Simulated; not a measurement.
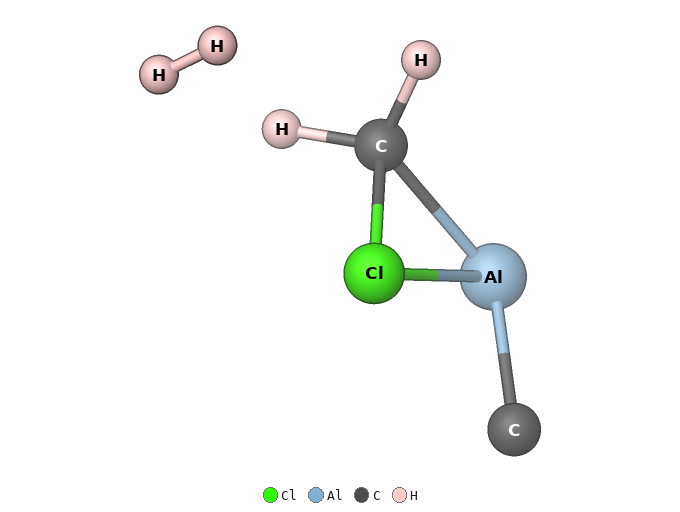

Distant atoms are faded towards the background colour. The geometry was computed by an optimisation with PBE-D4/def2-SVP. No frequency run is at hand to confirm it as a minimum.

List the symmetry elements and name the point group.

Answer. It has 1 mirror plane, so the point group is Cs. The group has 2 operations. The geometry is achiral, and symmetry allows a dipole moment.

The calculation behind this (8 atoms in its input) needed 31 s of wall time on 2 threads of Arm Neoverse V2. The host was shared, so the time is rough. The program was a development build.
